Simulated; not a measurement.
# C₃H₃F₃ (SMILES F/C=C\C(F)F): what the fields show

```csv
atom,x (Å),y (Å),z (Å)
C,-1.6598,1.0798,0.2973
C,-1.7685,-0.2417,0.2119
C,-1.1024,-1.1894,1.1461
F,-0.9384,1.6809,1.2353
F,-0.2864,-2.0221,0.4571
F,-2.0294,-1.9624,1.7602
H,-2.1434,1.7879,-0.3818
H,-2.3787,-0.6721,-0.5852
H,-0.5070,-0.6769,1.9190
```

Geometry: PBE0-D3(BJ)/def2-SVP.

Computed with an electronic-structure code, isolated molecule in a Gaussian basis; Kohn-Sham density functional theory, functional PBE0.

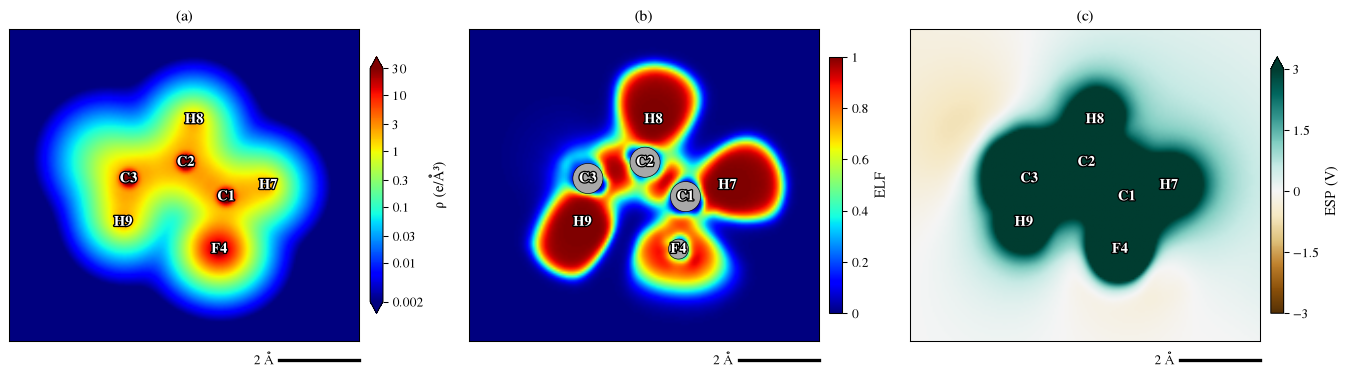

Figure 1. (a) electron density; (b) electron localisation function; (c) molecular electrostatic potential on the plane of atoms C2, C1 and F4. Grey discs cover the atomic cores in the ELF map.

**What does the map show?**

The plane passes through C, F and H nuclei.
C–F (1.33 Å): the density is about 2.4 e/Å³ at the midpoint; the ELF peaks at about 0.85 between the atoms: a polar covalent bond.
C–C (1.33 Å): the density is about 2.4 e/Å³ at the midpoint; the ELF peaks at about 0.95 between the atoms: a multiple bond.
C–H (1.09 Å): ρ at the midpoint is about 2 e/Å³; the ELF climbs to about 1 towards the hydrogen, as it does in any bond to H: an ordinary covalent bond to hydrogen.
C–C (1.49 Å): ρ at the midpoint is about 1.9 e/Å³; the ELF peaks at about 0.95 between the atoms, as expected for localised, covalent bonding.
The ELF also peaks beside F4, away from the bonds: lone-pair regions.
In this plane, outside the dense part of the molecule, the potential is most negative (−0.7 V) near F5, which lies off the plane.

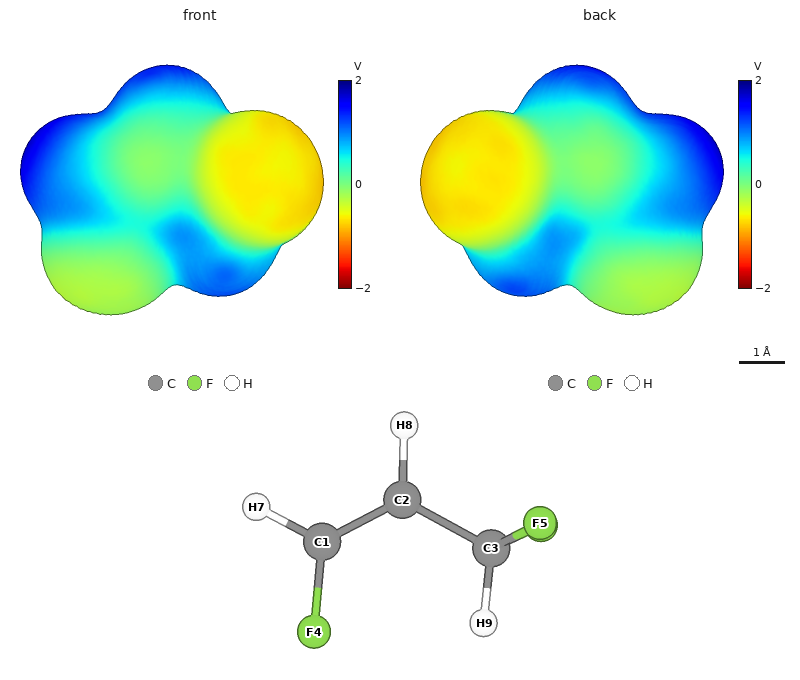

Figure 2. The electrostatic potential painted on the density surface at 0.002 e/bohr³, seen from the front and from behind; the colour scale runs from red (negative) to blue (positive). The bare structure is drawn below in the same view.

**Where is the surface potential most negative and most positive?**

The most negative region (about −0.8 V) lies over F5 and F6, the most positive (about +1.7 V) over H7.

**How polar is the molecule by this calculation?**

Its dipole moment is 2.22 D.

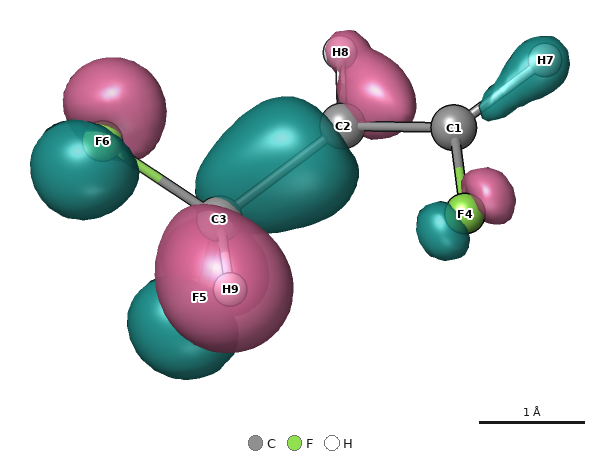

Figure 3. The HOMO−1 at ±0.2 Å⁻³ᐟ² (teal and pink are the two phases), seen at an oblique angle.

**Where does this orbital lie, and at what energy?**

Its weight (Hirshfeld) is mainly on F6 (about 20 %), F5 (about 20 %), C3 (about 20 %), C2 (about 15 %) and H9 (about 10 %). Its energy is −9.88 eV.

Cost: the run behind this (9 atoms in its input) took 6.6 s of wall time on 2 threads of Arm Neoverse V2. The command was `dft run input.yaml --threads 2 --pin off --max-ram 4350MiB --events-out events.jsonl --progress --plain --runs-dir runs`. The host was shared, and the program was a development build.
